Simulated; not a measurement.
# Simulated STM of Co monolayer on Au(111), started ferromagnetic, part 3 of 3

What would an STM show on Co monolayer on Au(111), started ferromagnetic at several biases?

Plane-wave DFT, PBE, built-in PAW (the session's first sound run).

So far, work function, upper face (eV): step 2 (relaxation) 4.82.

## (3) Images and spectra (continued)

Level of this step: plane-wave DFT, PBE, built-in PAW; Tersoff-Hamann images.

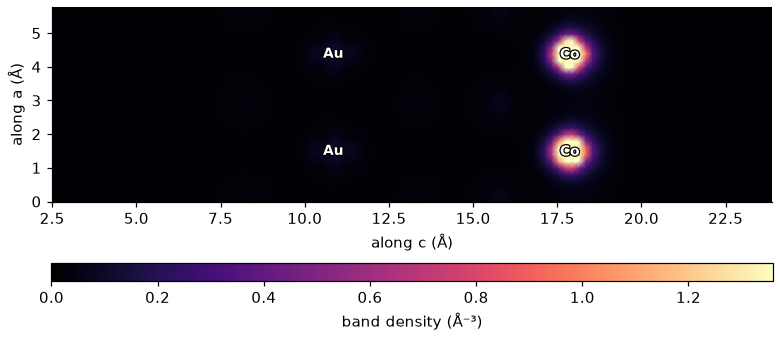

Band density in the ca plane at fractional y = 0.000, with atoms of Au and Co within 0.2 Å of it. The map starts off the cell's origin, so that atoms lie inside it. The far vacuum is left out of the map.

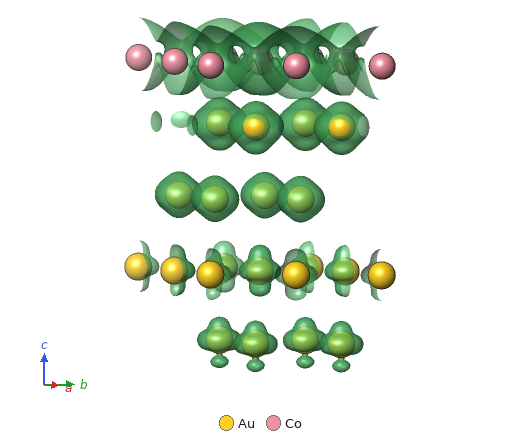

Surface of band density = 0.039 Å⁻³, which holds about 70 % of the integral of its size. 1×2×1 cells are drawn.

By hand: a state at energy E under a flat barrier decays with κ = 0.512 √(barrier in eV) Å⁻¹. For the window at +0.3 V the mean barrier is 4.86 − (+0.15) = 4.71 eV, so κ = 1.11 Å⁻¹ for states at the zone centre; the fit gives 1.14 Å⁻¹. It is larger, as for states with momentum along the surface, which decay faster.

Over the biases and setpoints the corrugation runs from 0.0066 to 0.051 Å.

## (4) A changed input

A run with a changed input: it repeats the earlier run that gave the images with kpoints.mp_grid.grid from [12, 24, 1] to [3, 6, 1]; its output block differs too.

input.yaml

```yaml
crystal:
  lattice:
    - [5.7699913345, 0.0, 0.0]
    - [1.4424978336, 2.4984795376, 0.0]
    - [0.0, 0.0, 26.3184333447]
  atoms:
    - { symbol: Au, position: [0.33333333, 0.66666667, 0.3229675524] }
    - { symbol: Au, position: [0.83333333, 0.66666667, 0.3229675524] }
    - { symbol: Au, position: [0.0, 0.0, 0.412470946] }
    - { symbol: Au, position: [0.5, 0.0, 0.412470946] }
    - { symbol: Au, position: [0.1652879829, 0.3364150779, 0.5059365135] }
    - { symbol: Au, position: [0.6652879829, 0.3364150779, 0.5059365135] }
    - { symbol: Au, position: [0.3299926592, 0.674716594, 0.5999327404] }
    - { symbol: Au, position: [0.8299926592, 0.674716594, 0.5999327404] }
    - { symbol: Co, position: [-0.0031836325, 0.007951471, 0.679219648], spin: 3.0 }
    - { symbol: Co, position: [0.4968163675, 0.007951471, 0.679219648], spin: 3.0 }
magnetization:
  spin_polarized: true
kpoints:
  mp_grid: { grid: [3, 6, 1] }
hamiltonian:
  xc: pbe
scf:
  occupations: { method: fermi_dirac, width: 0.05 }
  convergence: { dr2_threshold: 1.0e-09 }
  n_extra_bands: 22
efield:
  axis: 3
  dipole_correction: true
  ramp_position: 0.97
  ramp_width: 0.06
output:
  band_densities: [{ e_range: [-1.0, 0] }, { e_range: [0, 1.0] }]
  write_potential: true
  write_density: true
  volumetric_format: npy
```

Run with:

```bash
> dft run input.yaml --threads 4 --pin off --max-ram 12288MiB --backend cpu --events-out ev --progress --plain --runs-dir out
```

Numbers of over 12 decimals in the logs are rounded to 6 here.

The program printed:

```text
[...]
Crystal: 10 atoms, lattice volume = 379.412 Å³
Basis set: ecut = 420 eV, 7447 PW (Γ)
Bands: 115, of which v1, the nominal top of the filled ones, is band 93 counted from 1 (92 counted from 0)
Symmetry: 2 space group operations
k-points: 10 of 18 (time reversal used)
[...]
Starting moments: Σ|m| = 6 μB on 2 of 10 sites
[...]
SCF iter   1: F=—  HF=-115444.181082 eV  |F-HF|=—  |Δ(HF+E_count)|=         —  Δρ=5.82e-2 (↑3.04e-2 ↓5.82e-2)  dr2=7.54e1  dr2_m=4.08e0  M=3.345 μB ∫|m|=3.905 μB  β_m=0.68  ethr=3.10e-3  p=0.000 e·Å  D=3.15e-7 V/Å  ΔV_dip=-0.00 eV  dr2_dipole=2.60e1  V_vac-E_F(+/−)=4.63/4.63 eV  ⟨swp⟩=7.3  Hψ=9313  notcnv=0  defer=79
[...]
SCF iter  22: F=-115442.608606 eV  HF=-115442.608606 eV  |F-HF|=1.16e-10  |Δ(HF+E_count)|=  5.82e-11  Δρ=1.19e-7 (↑4.53e-8 ↓1.19e-7)  dr2=1.25e-10  dr2_m=9.65e-12  M=3.509 μB ∫|m|=4.383 μB  ethr=1.00e-12  p=0.016 e·Å  D=7.68e-3 V/Å  ΔV_dip=-0.20 eV  dr2_dipole=5.02e-12  V_vac-E_F(+/−)=4.77/4.98 eV  ⟨swp⟩=16.5  Hψ=9728  notcnv=0
SCF 1 converged in 22 iterations: F = -115442.608606 eV  dr2 = 1.25e-10
[...]
SCF converged after 22 iterations
Magnetization: 3.5085 μB (94.7543 up, 91.2457 down)
Absolute magnetization: 4.3898 μB (∫|ρ↑−ρ↓|, with the PAW one-centre terms)
[...]
Per-site moments (μB) at R_I (Å): [(-0.011862, 1.190061), (-0.011862, 1.190061), (-0.00462277, 1.190061), (-0.00462277, 1.190061), (0.0098092, 1.190061), (0.0098092, 1.190061), (-0.00170941, 1.101161), (-0.00170941, 1.101161), (1.907306, 1.101161), (1.907306, 1.101161)]
Free energy (F): -115442.608606 eV
[...]
Internal energy: -115442.522318 eV  (E = F + TS)
E sigma→0 (E₀):  -115442.565462 eV
Entropy (-TS):   -0.086288 eV (-8.629 meV/atom)
Fermi energy:    5.728368 eV
Dipole field:    D = 0.007681 V/Å  (p = 0.016106 e·Å, saw-weighted, corrected)
Work function:   Φ+ = 4.7735 eV   Φ− = 4.9756 eV
[...]
--- Band table (eV; the first three rows and the last of 20) ---
  k-point 0 ↑: bands = [... 89 lower, 4.0974, 4.1038, 4.1063, 4.1651, 4.5882, 4.8359, 5.4559, 5.8731, ... 18 higher]
  k-point 1 ↑: bands = [... 89 lower, 3.9844, 4.1473, 4.1594, 4.3613, 4.4901, 5.5723, 5.8558, 5.9547, ... 18 higher]
  k-point 2 ↑: bands = [... 89 lower, 4.1593, 4.3613, 4.3747, 4.3789, 5.5724, 5.8553, 6.0254, 6.7226, ... 18 higher]
  k-point 9 ↓: bands = [... 89 lower, 5.0297, 5.4005, 5.4008, 5.7511, 5.7557, 6.1028, 6.1036, 6.2482, ... 18 higher]
--- Band densities, each state counted as filled ---
  window                                       electrons  max residual (eV)  cut levels
  e_range: [-1, 0]                   1.222222 + 6.277778             2.7e-6           0
  e_range: [0, 1]                    2.222222 + 4.944444             2.7e-4           0
```

Run time: 63 s. Hardware: 4 threads of Arm Neoverse V2, shared host; peak memory 1.7 GiB.

| quantity | this run | earlier run | difference |
| --- | --- | --- | --- |
| work function, upper face (eV) | 4.773 | 4.858 | -0.085 |
| work function, lower face (eV) | 4.976 | 5.148 | -0.17 |
| dipole along the normal (e·Å) | 0.01611 | 0.02304 | -0.0069 |
| total moment (μB) | 3.509 | 3.786 | -0.28 |
| decay constant at -1 V (Å⁻¹) | 1.209 | 1.192 | 0.017 |
| corrugation at -1 V, setpoint from 3.5 Å (Å) | 0.005250 | 0.006618 | -0.0014 |
| corrugation at -1 V, setpoint from 3.5 Å, polarised tip (Å) | 0.009810 | 0.01029 | -4.8e-4 |
| decay constant at +1 V (Å⁻¹) | 1.097 | 1.075 | 0.022 |
| corrugation at +1 V, setpoint from 3.5 Å (Å) | 0.03182 | 0.03341 | -0.0016 |

What moves beyond 0.01 in its unit (for the dipole 0.5 % and 5e-5 e·Å, for corrugations under 0.1 Å a tenth of their size): dipole along the normal (-0.00693 e·Å), work function, lower face (-0.172 eV), total moment (-0.277 μB), work function, upper face (-0.085 eV) and decay constant at +1 V (+0.0217 Å⁻¹), among others.

The change shows in the results, which are not taken further.

## (5) Varying the input: scf.algorithm = "density_mixing"

Another changed input: it repeats the earlier run that gave the images with scf.algorithm to density_mixing; its output block differs too.

Changes to input.yaml since step 4:

```diff
@@ -19,3 +19,3 @@
 kpoints:
-  mp_grid: { grid: [3, 6, 1] }
+  mp_grid: { grid: [12, 24, 1] }
 hamiltonian:
@@ -26,2 +26,3 @@
   n_extra_bands: 22
+  algorithm: density_mixing
 efield:
```

The program printed:

```text
[...]
Crystal: 10 atoms, lattice volume = 379.412 Å³
Basis set: ecut = 420 eV, 7447 PW (Γ)
Bands: 115, of which v1, the nominal top of the filled ones, is band 93 counted from 1 (92 counted from 0)
Symmetry: 2 space group operations
k-points: 146 of 288 (time reversal used)
[...]
Starting moments: Σ|m| = 6 μB on 2 of 10 sites
[...]
SCF iter   1: F=—  HF=-115444.210246 eV  |F-HF|=—  |Δ(HF+E_count)|=         —  Δρ=5.65e-2 (↑3.00e-2 ↓5.65e-2)  dr2=6.07e1  dr2_m=3.90e0  M=3.481 μB ∫|m|=3.842 μB  β_m=0.71  ethr=3.10e-3  p=0.000 e·Å  D=3.15e-7 V/Å  ΔV_dip=-0.00 eV  dr2_dipole=1.92e1  V_vac-E_F(+/−)=4.71/4.71 eV  ⟨swp⟩=7.4  Hψ=137251  notcnv=0  defer=1044
[...]
SCF iter  40: F=-115442.975771 eV  HF=-115442.975771 eV  |F-HF|=7.57e-10  |Δ(HF+E_count)|=  9.60e-10  Δρ=3.93e-7 (↑8.63e-8 ↓3.93e-7)  dr2=8.18e-10  dr2_m=1.19e-10  M=3.786 μB ∫|m|=4.406 μB  ethr=1.00e-12  p=0.023 e·Å  D=1.10e-2 V/Å  ΔV_dip=-0.29 eV  dr2_dipole=2.34e-10  V_vac-E_F(+/−)=4.86/5.15 eV  ⟨swp⟩=13.9  Hψ=179796  notcnv=0
SCF 1 converged in 40 iterations: F = -115442.975771 eV  dr2 = 8.18e-10
[...]
SCF converged after 40 iterations
Magnetization: 3.7855 μB (94.8928 up, 91.1072 down)
Absolute magnetization: 4.4103 μB (∫|ρ↑−ρ↓|, with the PAW one-centre terms)
[...]
Per-site moments (μB) at R_I (Å): [(-0.00188299, 1.190061), (-0.00188299, 1.190061), (0.00221622, 1.190061), (0.00221622, 1.190061), (-0.00340226, 1.190061), (-0.00340226, 1.190061), (0.021730, 1.101161), (0.021730, 1.101161), (1.987915, 1.101161), (1.987915, 1.101161)]
Free energy (F): -115442.975771 eV
[...]
Internal energy: -115442.914316 eV  (E = F + TS)
E sigma→0 (E₀):  -115442.945044 eV
Entropy (-TS):   -0.061455 eV (-6.146 meV/atom)
Fermi energy:    5.625630 eV
Dipole field:    D = 0.010988 V/Å  (p = 0.023039 e·Å, saw-weighted, corrected)
Work function:   Φ+ = 4.8585 eV   Φ− = 5.1476 eV
[...]
--- Band table (eV; the first three rows and the last of 292) ---
  k-point 0 ↑: bands = [... 89 lower, 3.9639, 3.9773, 4.0318, 4.1258, 4.3699, 4.8335, 5.4015, 5.8096, ... 18 higher]
  k-point 1 ↑: bands = [... 89 lower, 3.9541, 3.9646, 4.0177, 4.0714, 4.3384, 4.9523, 5.4311, 5.9512, ... 18 higher]
  k-point 2 ↑: bands = [... 89 lower, 3.9275, 3.9591, 3.9720, 4.0783, 4.2648, 5.2265, 5.4737, 5.9284, ... 18 higher]
  k-point 145 ↓: bands = [... 89 lower, 5.6707, 5.7415, 5.7415, 6.3764, 6.3764, 7.0937, 7.0937, 8.3167, ... 18 higher]
--- Band densities, each state counted as filled ---
  window                                       electrons  max residual (eV)  cut levels
  e_range: [-1, 0]                   1.500000 + 5.809028             2.7e-6           0
  e_range: [0, 1]                    1.409722 + 4.982639             5.0e-4           0
```

Wall time 28 min (4 threads); peak memory 11 GiB; 1.9 h of CPU time.

The tip height over the top atom is 3.50 Å all over the map of a1 and a2.

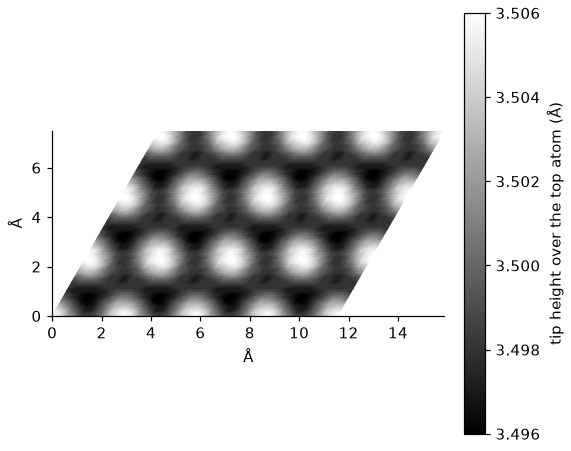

Tip height over the top atom over a1 and a2. Constant current at the density 1.380e-04 e/Å^3, sample bias -1 V, tip polarisation 0.4 along the up spin. The cell is repeated, with its origin at the lower left corner.

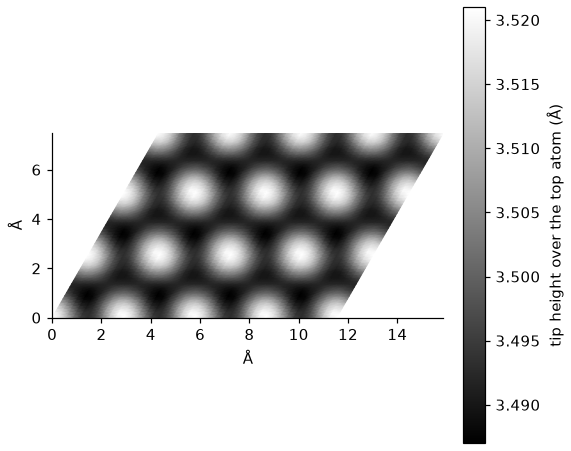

Tip height over the top atom over a1 and a2. Constant current at the density 1.708e-04 e/Å^3, sample bias +1 V. The cell is repeated, with its origin at the lower left corner.

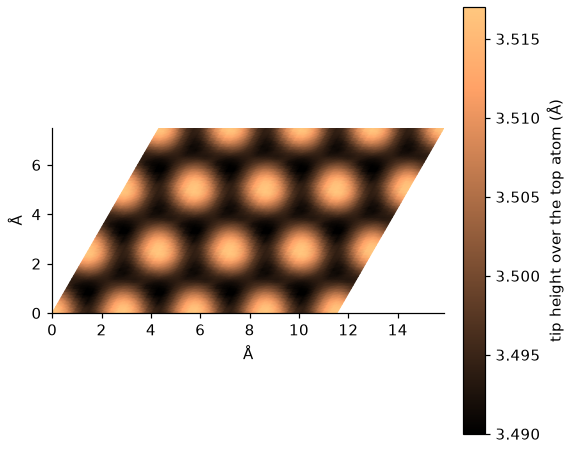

Tip height over the top atom over a1 and a2. Constant current at the density 1.820e-04 e/Å^3, sample bias +1 V, tip polarisation 0.4 along the up spin. The cell is repeated, with its origin at the lower left corner.

| quantity | this run | earlier run | difference |
| --- | --- | --- | --- |
| work function, upper face (eV) | 4.858 | 4.858 | -2.6e-12 |
| work function, lower face (eV) | 5.148 | 5.148 | 3.2e-12 |
| dipole along the normal (e·Å) | 0.02304 | 0.02304 | 4.7e-13 |
| total moment (μB) | 3.786 | 3.786 | -2.0e-13 |
| decay constant at -1 V (Å⁻¹) | 1.192 | 1.192 | -1.0e-10 |
| corrugation at -1 V, setpoint from 3.5 Å (Å) | 0.006618 | 0.006618 | 3.9e-12 |
| corrugation at -1 V, setpoint from 3.5 Å, polarised tip (Å) | 0.01029 | 0.01029 | 2.4e-12 |
| decay constant at +1 V (Å⁻¹) | 1.075 | 1.075 | 6.4e-6 |
| corrugation at +1 V, setpoint from 3.5 Å (Å) | 0.03341 | 0.03341 | -6.3e-7 |

Nothing in the table moves by 0.01 in its unit (for the dipole 0.5 % and 5e-5 e·Å).

## (6) What came out

```
work function                                                         : 4.86 eV
filled states, sample bias -0.3 V, setpoint the mean density at 3.5 Å : corrugation 0.044 Å, highest over Co
filled states, sample bias -1 V, setpoint the mean density at 3.5 Å   : corrugation 0.0066 Å, too flat to name a site
filled states, sample bias -2 V, setpoint the mean density at 3.5 Å   : corrugation 0.011 Å, highest over Co
empty states, sample bias +0.3 V, setpoint the mean density at 3.5 Å  : corrugation 0.051 Å, highest over Co
empty states, sample bias +1 V, setpoint the mean density at 3.5 Å    : corrugation 0.033 Å, highest over Co
empty states, sample bias +2 V, setpoint the mean density at 3.5 Å    : corrugation 0.030 Å, highest over Co
```

**Reading.** The bright spots lie over Co in the filled states and over Co in the empty states, with corrugations from 0.0066 to 0.051 Å. Between 3 and 5 Å the density falls as exp(−2κz) with κ from 1.04 to 1.22 Å⁻¹, so the current drops by a factor of 7.9 to 12 per ångström. A spin-polarised tip changes the corrugation; over all biases run the largest change is from 0.051 to 0.038 Å. The Tersoff-Hamann model takes an s-wave tip and leaves out forces between tip and sample. The in-plane cell was held at the value typed in, not relaxed. The magnetic order is the one reached from the typed start; other orders were not compared. Spin-orbit coupling is left out, which matters for the bands of elements this heavy.

[Logs are printed without paths, hosts, clocks, repeated set-up lines and the standing remarks that a program may print on its own settings, such as how far it seeks lower states.]

[Hosts, paths, dates, database ids (printed as entryN), source tags and the programs' standing remarks are cut or masked in the printed files.]
